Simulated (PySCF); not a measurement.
Excited-state calculation, with input and output: BeH2

- system: BeH2 (beryllium dihydride)
- method: TDDFT (B3LYP)/aug-cc-pVDZ, RKS (PySCF 2.14.0)

The geometry comes from this level: GFN2-xTB.

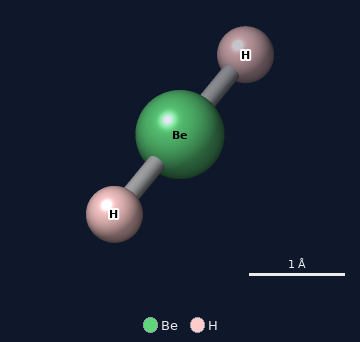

The input geometry (ball-and-stick view, seen at an oblique angle). Sticks mark near contacts. Bond lengths as drawn: Be–H 1.28 Å.

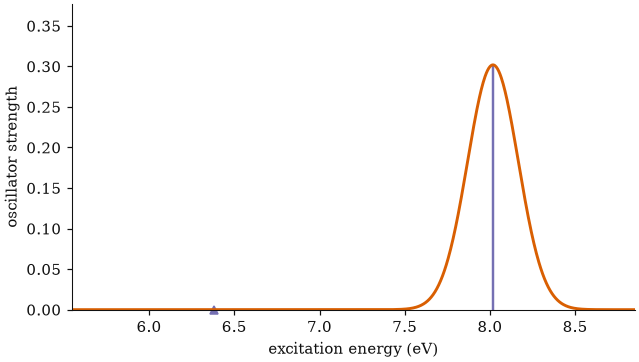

Computed excitations as sticks (degenerate states added up, dark ones marked on the axis), with a Gaussian envelope of 0.35 eV full width at half maximum, scaled to the tallest. Of the 3 states the lowest lies at 6.38 eV (f = 0.000); the strongest line is at 8.02 eV, or 155 nm (f = 0.302).

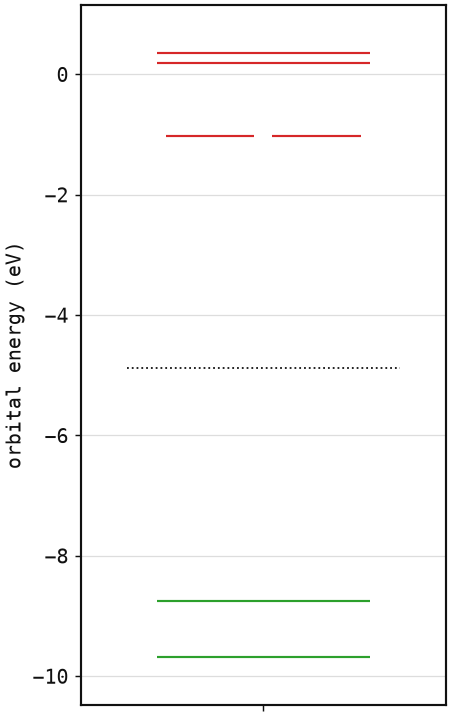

Orbital energies near the frontier; the dotted line parts filled from empty levels, and levels within 0.02 eV of each other stand side by side. Highest filled −8.75 eV, lowest empty −1.02 eV, 7.73 eV apart.

The input and output of the run follow.

Input (run.py):
```python
# beryllium dihydride
from pyscf import gto, dft, tdscf

molecule = gto.Mole()
molecule.atom = 'Be 0.000610 -0.000320 0.000290; H 0.710620 0.942160 0.493580; H -0.711220 -0.941840 -0.493870'
molecule.basis = 'aug-cc-pvdz'
molecule.charge = 0
molecule.spin = 0
molecule.max_memory = 1860
molecule.verbose = 3
molecule.build()

mf = dft.RKS(molecule)
mf.xc = 'b3lyp'
mf.grids.level = 4
mf.conv_tol = 1e-10
mf.kernel()
if not mf.converged:
    mf = mf.newton().run(mf.mo_coeff, mf.mo_occ)

e_final = mf.e_tot
print('E = %.10f Eh' % e_final)

td = tdscf.TDDFT(mf)
td.nstates = 3
td.kernel()
td.analyze()
roots = td.e * 27.211386
osc = td.oscillator_strength()
print('state   eV      nm      f')
for i, (w, f) in enumerate(zip(roots, osc), 1):
    print('%3d %9.4f %8.1f %9.5f' % (i, w, 1239.842 / w, f))
```

Command:
```bash
OMP_NUM_THREADS=1 python run.py
```

What the program printed:
```
converged SCF energy = -15.9175493115465
E = -15.9175493115 Eh
Excitation energies (eV)
[6.3791856  6.37930356 8.01763362]

** Singlet excitation energies and oscillator strengths **
state   eV      nm      f
  1    6.3792    194.4   0.00000
  2    6.3793    194.4   0.00000
  3    8.0176    154.6   0.30185
```

Results in brief:

- outcome: converged
- total energy: −15.917549 hartree
- basis functions: 41
- HOMO: −8.75 eV
- LUMO: −1.02 eV
- dipole moment: 0.00 D
- lowest excitation: 6.38 eV
- hardware: 1 thread of Arm Neoverse V2, 24 GiB of memory available, shared host
- wall time: 7.5 s
- peak memory: 0.31 GiB
